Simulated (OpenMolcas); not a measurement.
**C3H9CrS3: single-point calculation (part 1 of 2)**

System: C3H9CrS3 (Cr(SMe)3), multiplicity 4, SMILES C[S][Cr]([S]C)[S]C.
Method: NEVPT2/ANO-RCC-VDZ, DKH2 (OpenMolcas 26.06).

The geometry comes from this level: GFN2-xTB.

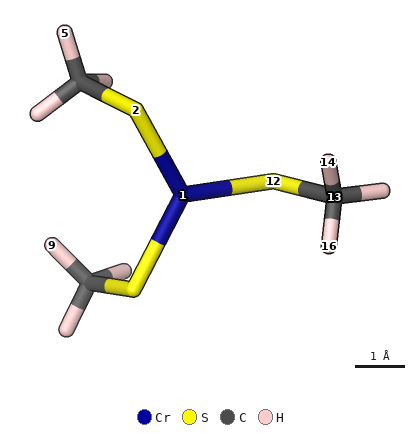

*The input geometry (stick view, seen at a tilt; atoms are numbered from 1 in the order of the input). Sticks mark near contacts.*

Bond lengths as drawn: Cr–S 2.19 to 2.20 Å, C–H 1.09 Å and C–S 1.82 to 1.83 Å.

Input file:
```
&GATEWAY
 XBAS
 Cr.ANO-RCC-VDZ
 S.ANO-RCC-VDZ
 C.ANO-RCC-VDZ
 H.ANO-RCC-VDZ
 End of Basis
 ZMAT
 Cr1
 S2 1 2.194481
 C3 2 1.826489 1 102.80843
 H4 3 1.088763 2 109.42894 1 -44.76816
 H5 3 1.086629 4 109.99939 2 118.20999
 H6 3 1.087204 5 109.6212 4 -122.40722
 S7 1 2.194392 2 121.76437 3 -78.68457
 C8 7 1.826859 1 101.84698 2 88.96362
 H9 8 1.087776 7 109.26385 1 -65.68818
 H10 8 1.086731 9 109.68005 7 117.88739
 H11 8 1.088311 10 109.94249 9 -122.28854
 S12 1 2.19772 7 118.29625 8 -81.42374
 C13 12 1.824682 1 101.5098 7 -96.87381
 H14 13 1.088029 12 109.13766 1 -60.26723
 H15 13 1.086953 14 109.91332 12 117.85356
 H16 13 1.088139 15 109.90844 14 -122.4903
 End of ZMAT
 RICD

&SEWARD
 RELATIVISTIC
 R02E00

&RASSCF
 FILEORB
 $CurrDir/step2.RasOrb
 SPIN
 4
 NACTEL
 3 0 0
 INACTIVE
 48
 RAS2
 5
 ORBLISTING
 Nothing

&CASPT2
 SC-NEVPT2
```

Hardware: 1 thread of Arm Neoverse V2, 24 GiB of memory available, shared host.

Run as:
```bash
export MOLCAS_MEM=1860
pymolcas step10.input > step10.log
```

The program's output:
```
--- Start Module: gateway ---

                                              &GATEWAY

                       available to each process: 1.9 GB of memory, 1 thread

++    Symmetry information:
      ---------------------

                    Character Table for C1

                             E
                    a        1  x, y, xy, Rz, z, xz, Ry, yz, Rx, I
--

++    Basis set information:
      ----------------------

      Basis set label: CR.ANO-RCC...5S4P2D.

      Electronic valence basis set:
      ------------------
      Associated Effective Charge  24.000000 au
      Associated Actual Charge     24.000000 au
      Nuclear Model: Point charge

      Shell  nPrim  nBasis  Cartesian Spherical Contaminant
         s      21       5        X
         p      15       4        X
         d      10       2                 X

      Basis set label: S.ANO-RCC...4S3P.

      Electronic valence basis set:
      ------------------
      Associated Effective Charge  16.000000 au
      Associated Actual Charge     16.000000 au
      Nuclear Model: Point charge

      Shell  nPrim  nBasis  Cartesian Spherical Contaminant
         s      17       4        X
         p      12       3        X

      Basis set label: C.ANO-RCC...3S2P.

      Electronic valence basis set:
      ------------------
      Associated Effective Charge   6.000000 au
      Associated Actual Charge      6.000000 au
      Nuclear Model: Point charge

      Shell  nPrim  nBasis  Cartesian Spherical Contaminant
         s      14       3        X
         p       9       2        X

      Basis set label: H.ANO-RCC...2S.

      Electronic valence basis set:
      ------------------
      Associated Effective Charge   1.000000 au
      Associated Actual Charge      1.000000 au
      Nuclear Model: Point charge

      Shell  nPrim  nBasis  Cartesian Spherical Contaminant
         s       8       2        X

      Basis set label: S.ANO-RCC...4S3P.

      Electronic valence basis set:
      ------------------
      Associated Effective Charge  16.000000 au
      Associated Actual Charge     16.000000 au
      Nuclear Model: Point charge

      Shell  nPrim  nBasis  Cartesian Spherical Contaminant
         s      17       4        X
         p      12       3        X

      Basis set label: C.ANO-RCC...3S2P.

      Electronic valence basis set:
      ------------------
      Associated Effective Charge   6.000000 au
      Associated Actual Charge      6.000000 au
      Nuclear Model: Point charge

      Shell  nPrim  nBasis  Cartesian Spherical Contaminant
         s      14       3        X
         p       9       2        X

      Basis set label: H.ANO-RCC...2S.

      Electronic valence basis set:
      ------------------
      Associated Effective Charge   1.000000 au
      Associated Actual Charge      1.000000 au
      Nuclear Model: Point charge

      Shell  nPrim  nBasis  Cartesian Spherical Contaminant
         s       8       2        X

      Basis set label: S.ANO-RCC...4S3P.

      Electronic valence basis set:
      ------------------
      Associated Effective Charge  16.000000 au
      Associated Actual Charge     16.000000 au
      Nuclear Model: Point charge

      Shell  nPrim  nBasis  Cartesian Spherical Contaminant
         s      17       4        X
         p      12       3        X

      Basis set label: C.ANO-RCC...3S2P.

      Electronic valence basis set:
      ------------------
      Associated Effective Charge   6.000000 au
      Associated Actual Charge      6.000000 au
      Nuclear Model: Point charge

      Shell  nPrim  nBasis  Cartesian Spherical Contaminant
         s      14       3        X
         p       9       2        X

      Basis set label: H.ANO-RCC...2S.

      Electronic valence basis set:
      ------------------
      Associated Effective Charge   1.000000 au
      Associated Actual Charge      1.000000 au
      Nuclear Model: Point charge

      Shell  nPrim  nBasis  Cartesian Spherical Contaminant
         s       8       2        X
--

++    Molecular structure info:
      -------------------------

                    ************************************************
                    **** Cartesian Coordinates / bohr, angstrom ****
                    ************************************************

     Center  Label                x              y              z                     x              y              z
        1      CR1              0.000000       0.000000       0.000000              0.000000       0.000000       0.000000
        2      S2               0.000000       0.000000       4.146968              0.000000       0.000000       2.194481
        3      C3               3.365678       0.000000       4.912152              1.781040       0.000000       2.599399
        4      H4               4.338427      -1.366437       3.720613              2.295797      -0.723087       1.968864
        5      H5               3.559196      -0.527132       6.887314              1.883445      -0.278946       3.644609
        6      H6               4.112454       1.892608       4.626839              2.176217       1.001525       2.448418
        7      S7               0.691777       3.457160      -2.182988              0.366073       1.829450      -1.155188
        8      C8               4.128833       3.416749      -2.504132              2.184884       1.808066      -1.325130
        9      H9               4.985963       3.645281      -0.649789              2.638458       1.928999      -0.343854
       10      H10              4.662917       4.989757      -3.711514              2.467510       2.640466      -1.964049
       11      H11              4.705804       1.641868      -3.368161              2.490204       0.868839      -1.782354
       12      S12             -0.102062      -3.622230      -2.029084             -0.054009      -1.916802      -1.073745
       13      C13             -3.491227      -4.055522      -2.493360             -1.847478      -2.146090      -1.319429
       14      H14             -4.418878      -4.128319      -0.659889             -2.338369      -2.184612      -0.349198
       15      H15             -3.761917      -5.833600      -3.485458             -1.990721      -3.087008      -1.844425
       16      H16             -4.219576      -2.502806      -3.627771             -2.232903      -1.324428      -1.919734

                    *************************************************
                    **** InterNuclear Distances / bohr, angstrom ****
                    *************************************************

     Atom centers         bohr        angstrom
    5 H5        3 C3      2.053431        1.086629
   10 H10       8 C8      2.053624        1.086731
   15 H15      13 C13     2.054043        1.086953
    6 H6        3 C3      2.054518        1.087204
    9 H9        8 C8      2.055599        1.087776
   14 H14      13 C13     2.056077        1.088029
   16 H16      13 C13     2.056285        1.088139
   11 H11       8 C8      2.056610        1.088311
    4 H4        3 C3      2.057464        1.088763
    6 H6        5 H5      3.357228        1.776568
   10 H10       9 H9      3.359484        1.777763
   15 H15      14 H14     3.365029        1.780697
   16 H16      15 H15     3.365099        1.780734
   11 H11      10 H10     3.365723        1.781064
    5 H5        4 H4      3.367436        1.781971
   11 H11       9 H9      3.388465        1.793098
   16 H16      14 H14     3.389741        1.793773
    6 H6        4 H4      3.390234        1.794035
   13 C13      12 S12     3.448149        1.824682
    3 C3        2 S2      3.451564        1.826489
    8 C8        7 S7      3.452263        1.826859
    7 S7        1 CR1     4.146800        2.194392
    2 S2        1 CR1     4.146968        2.194481
   12 S12       1 CR1     4.153089        2.197720
   15 H15      12 S12     4.517269        2.390436
    5 H5        2 S2      4.522743        2.393332
   10 H10       7 S7
    6 H6        2 S2      4.552419        2.409036
   16 H16      12 S12     4.556625        2.411262
   14 H14      12 S12     4.556942        2.411430
   11 H11       7 S7      4.562053        2.414135
    9 H9        7 S7      4.563565        2.414935
    4 H4        2 S2      4.568466        2.417528
    9 H9        6 H6      5.628294        2.978365
--

            Nuclear Potential Energy            759.32651629 au

--- Stop Module: gateway /rc=_RC_ALL_IS_WELL_ ---
--- Module gateway spent 2 seconds ---

--- Start Module: seward ---

                                              &SEWARD

                       available to each process: 1.9 GB of memory, 1 thread

               SEWARD will generate:
                  Multipole Moment integrals up to order  2
                  Kinetic Energy integrals
                  Nuclear Attraction integrals (point charge)
                  One-Electron Hamiltonian integrals
                  Velocity integrals
                  Relativistic Douglas-Kroll-Hess integrals:
                    - Parametrization         : EXP
                    - DKH order of Hamiltonian: 2
                    - DKH order of Properties : 0
                         - multipole moment operators
                         - electric potential operators
                         - contact operators
                  Orbital angular momentum around (  0.4197  -0.0785  -0.0175 )
                  Velocity quadrupole around (  0.4197  -0.0785  -0.0175 )
                  Atomic mean-field integrals
                  RI decomposed two-electron repulsion integrals stored Cholesky style
                   - acCD auxiliary basis
                   - CD Threshold:   1.00E-04

                   Integrals are discarded if absolute value <: 1.00E-14
                   Integral cutoff threshold is set to       <: 1.00E-16

            Nuclear Potential Energy            759.32651629 au

      Basis set specifications :
      Symmetry species         a
      Basis functions          111

--- Stop Module: seward /rc=_RC_ALL_IS_WELL_ ---
--- Module seward spent 3 seconds ---

--- Start Module: rasscf ---

                                              &RASSCF

                       available to each process: 1.9 GB of memory, 1 thread

      Header of the ONEINT file:
      --------------------------

      OrdInt status: non-squared

      Cartesian coordinates in angstrom:
      -----------------------------------------------------
      No.  Label        X            Y            Z
      -----------------------------------------------------
       1   CR1        0.00000000   0.00000000   0.00000000
       2   S2         0.00000000   0.00000000   2.19448100
       3   C3         1.78104001   0.00000000   2.59939894
       4   H4         2.29579687  -0.72308745   1.96886362
       5   H5         1.88344543  -0.27894600   3.64460937
       6   H6         2.17621690   1.00152510   2.44841800
       7   S7         0.36607264   1.82945038  -1.15518759
       8   C8         2.18488439   1.80806587  -1.32512965
       9   H9         2.63845817   1.92899939  -0.34385368
      10   H10        2.46750956   2.64046586  -1.96404869
      11   H11        2.49020420   0.86883923  -1.78235386
      12   S12       -0.05400896  -1.91680159  -1.07374480
      13   C13       -1.84747783  -2.14608968  -1.31942916
      14   H14       -2.33836941  -2.18461226  -0.34919796
      15   H15       -1.99072083  -3.08700830  -1.84442480
      16   H16       -2.23290334  -1.32442810  -1.91973400
      -----------------------------------------------------
      Nuclear repulsion energy =  759.32651629

++    Wave function specifications:
      -----------------------------

      Number of closed shell electrons          96
      Number of electrons in active shells       3
      Max number of holes in RAS1 space          0
      Max nr of electrons in RAS3 space          0
      Number of inactive orbitals               48
      Number of active orbitals                  5
      Number of secondary orbitals              58
      Spin quantum number                      1.5
      State symmetry                             1
--

++    Orbital specifications:
      -----------------------

      Symmetry species                           1
                                                 a
      Frozen orbitals                            0
      Inactive orbitals                         48
      Active orbitals                            5
      RAS1 orbitals                              0
      RAS2 orbitals                              5
      RAS3 orbitals                              0
      Secondary orbitals                        58
      Deleted orbitals                           0
      Number of basis functions                111
--

++    CI expansion specifications:
      ----------------------------

      Number of CSFs                            10
      Number of determinants                    10
      Number of root(s) required                 1
      Root chosen for geometry opt.              1
      CI root used                               1

      highest root included in the CI            1
      max. size of the explicit Hamiltonian     10
--

++    Optimization specifications:
      ----------------------------

      RASSCF algorithm: LK RI/DF
      Maximum number of macro iterations       200
      Maximum number of SX iterations          100
      Threshold for RASSCF energy            1.000E-08
      Threshold for max MO rotation          1.000E-01
      Threshold for max BLB element          1.000E-04
      Level shift parameter                  5.000E-01
      Make Quasi-Newton update
--

      The MO-coefficients are taken from the file:
      step2.RasOrb
      Title: RASSCF average (pseudo-natural) orbitals

      Total molecular charge    0.00

      ************************************************************************************************************************
      *                                            Wave function control section                                             *
      ************************************************************************************************************************

                                         RASSCF iterations: Energy and convergence statistics
                                         ----------------------------------------------------
```

Cost: the OpenMolcas run behind this (16 atoms in its input) needed 22 s of wall time on one thread of Arm Neoverse V2. The machine was shared with other jobs.
